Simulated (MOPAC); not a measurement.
# C3H4AlF (SMILES [CH3][AlH][C]#CF) at PM6-D3H4X (COSMO benzene)

We compute a geometry optimisation of C3H4AlF. 

Program for the calculation: MOPAC 23.2.5.

4 further runs of the same task are left out: 3 that didn't finish, 1 set aside as unsound or not needed.

**1. Starting point**

The species is C3H4AlF (9 atoms), meant as a singlet with charge 0. As SMILES, `[CH3][AlH][C]#CF`. Geometry: a GFN2-xTB relaxation, a rough one for these elements and not checked as a minimum. The run starts from this shape.

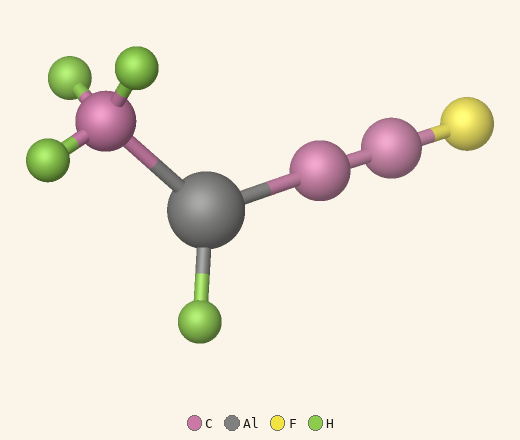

Viewed from a chosen angle; carbon pink, aluminium grey, fluorine yellow, hydrogen green.

**2. A geometry optimisation at PM6-D3H4X (COSMO benzene)**

calc.mop reads:

```
pm6-d3h4x eps=2.27 lbfgs gnorm=0.05 cycles=200 aux(precision=6) threads=1


C
Al 1 r2
C 2 r3 1 a3
C 3 r4 1 a4 2 d4
F 4 r5 1 a5 2 d5
H 1 r6 2 a6 3 d6
H 1 r7 6 a7 2 d7
H 1 r8 7 a8 6 d8
H 2 r9 3 a9 1 d9

r2 1.982983
r3 1.950954
a3 125.608100
r4 1.211335
a4 153.937180
d4 179.877600
r5 1.289450
a5 160.400260
d5 179.744080
r6 1.096899
a6 112.139180
d6 58.891070
r7 1.096722
a7 105.889330
d7 122.867450
r8 1.096805
a8 106.711680
d8 -113.468340
r9 1.541808
a9 113.058470
d9 179.927150
```

On the command line:

```console
$ mopac calc.mop
```

calc.out:

```text
MOPAC v23.2.5
PM6-D3H4X CALCULATION RESULTS
[...]
 *  GNORM      - EXIT WHEN GRADIENT NORM DROPS BELOW 0.050
[...]
           Empirical Formula: C3 H4 Al F  =     9 atoms
      MOLECULAR POINT GROUP   :   Cs
[...]
 CYCLE:     1 TIME:   0.020 TIME LEFT:  2.00D  GRAD.:    72.140 HEAT:  50.75622
[...]
 CYCLE:    45 TIME:   0.012 TIME LEFT:  2.00D  GRAD.:     0.151 HEAT:  46.10834
[...]
     HERBERTS TEST WAS SATISFIED IN BFGS
     SCF FIELD WAS ACHIEVED
[...]
          FINAL HEAT OF FORMATION =         46.10846 KCAL/MOL =     192.91781 KJ/MOL
          VAN DER WAALS AREA      =        132.72 SQUARE ANGSTROMS
          DIELECTRIC ENERGY       =         -0.04962 EV
          COSMO AREA              =        132.72 SQUARE ANGSTROMS
          COSMO VOLUME            =        118.70 CUBIC ANGSTROMS
          GRADIENT NORM           =          0.20014          =       0.06671 PER ATOM
          IONIZATION POTENTIAL    =         10.634463 EV
          HOMO LUMO ENERGIES (EV) =        -10.634  0.737
          NO. OF FILLED LEVELS    =         13
          MOLECULAR WEIGHT        =         86.0445         POINT GROUP:  Cs
[...]
                             CARTESIAN COORDINATES
   1    C        0.000000000     0.000000000     0.000000000
   2   Al        1.939034095     0.000000000     0.000000000
   3    C        2.800354372     1.698452654     0.000000000
   4    C        3.314712159     2.778513746    -0.000937308
   5    F        3.878096204     3.931167376    -0.001863065
   6    H       -0.339160887     0.540878433    -0.907615205
   7    H       -0.338847020     0.539237106     0.908821886
   8    H       -0.365923600    -1.044277338    -0.000684289
   9    H        2.846421234    -1.267029502     0.000228652
           Empirical Formula: C3 H4 Al F  =     9 atoms
      MOLECULAR POINT GROUP   :   Cs
[...]
              NET ATOMIC CHARGES AND DIPOLE CONTRIBUTIONS
  ATOM NO.   TYPE          CHARGE      No. of ELECS.   s-Pop       p-Pop       d-Pop
    1          C          -0.713318        4.7133     1.11244     3.60088
    2         Al           0.654972        2.3450     0.96889     1.33030     0.04584
    3          C          -0.330268        4.3303     1.24661     3.08366
    4          C           0.017446        3.9826     1.10992     2.87263
    5          F          -0.056599        7.0566     1.96435     5.09225
    6          H           0.174678        0.8253     0.82532
    7          H           0.174731        0.8253     0.82527
    8          H           0.167439        0.8326     0.83256
    9          H          -0.089080        1.0891     1.08908
 DIPOLE           X         Y         Z       TOTAL
 POINT-CHG.    -1.200    -2.922     0.001     3.158
 HYBRID         0.173     1.312    -0.001     1.324
 SUM           -1.027    -1.609     0.000     1.909
[...]
 * JOB ENDED NORMALLY *
[...]
```

Wall time 0.59 s (1 thread of AMD EPYC 7R43 (Zen 3), shared host).

Step by step:

```tsv
step	energy from the first frame kept (eV)
0	0.0000
2	-0.1229
4	-0.1229
6	-0.1456
8	-0.1676
10	-0.1899
12	-0.1962
14	-0.1983
16	-0.1998
18	-0.2005
20	-0.2010
22	-0.2013
24	-0.2016
26	-0.2015
28	-0.2015
30	-0.2015
32	-0.2015
34	-0.2015
36	-0.2015
38	-0.2016
40	-0.2015
42	-0.2015
44	-0.2016
```

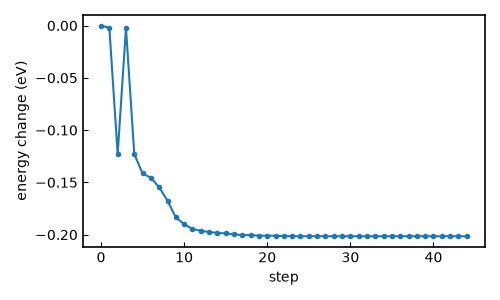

Energy along the run.

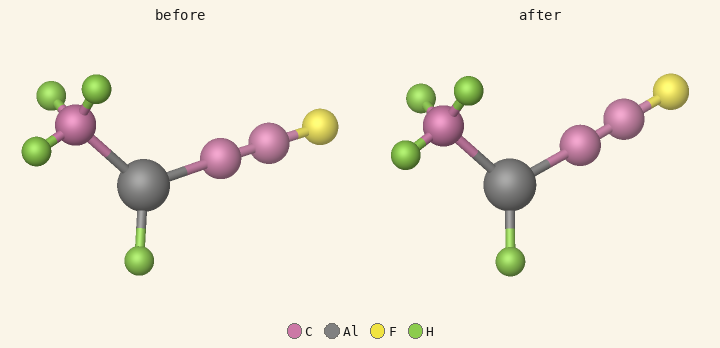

Before and after, at one scale.

After the run. Bond lengths: C1–Al2 1.939 Å, Al2–C3 1.904 Å, C3–C4 1.196 Å, C4–F5 1.283 Å, C1–H6 1.110 Å, C1–H7 1.110 Å, C1–H8 1.107 Å, Al2–H9 1.558 Å. Some angles: C1–Al2–C3 116.9°, Al2–C3–C4 178.6°, C3–C4–F5 179.4°, C1–Al2–H9 125.6°, C3–Al2–H9 117.5°, Al2–C1–H6 107.8°, Al2–C1–H7 107.8°, Al2–C1–H8 109.3°, H6–C1–H7 109.9°, H6–C1–H8 111.0°.

**3. Outcome**

At PM6-D3H4X (COSMO benzene):

| quantity | value |
| --- | --- |
| dipole moment | 1.91 D |
| HOMO energy | -10.63 eV |
| LUMO energy | 0.74 eV |
| HOMO–LUMO gap | 11.37 eV |
| heat of formation | 46.1 kcal/mol |

What this shows: At the final geometry: Bond lengths: C1–Al2 1.939 Å, Al2–C3 1.904 Å, C3–C4 1.196 Å, C4–F5 1.283 Å, C1–H6 1.110 Å, C1–H7 1.110 Å, C1–H8 1.107 Å, Al2–H9 1.558 Å. Some angles: C1–Al2–C3 116.9°, Al2–C3–C4 178.6°, C3–C4–F5 179.4°, C1–Al2–H9 125.6°, C3–Al2–H9 117.5°, Al2–C1–H6 107.8°, Al2–C1–H7 107.8°, Al2–C1–H8 109.3°, H6–C1–H7 109.9°, H6–C1–H8 111.0°. The optimisation took 44 steps and changed the energy by -0.202 eV.
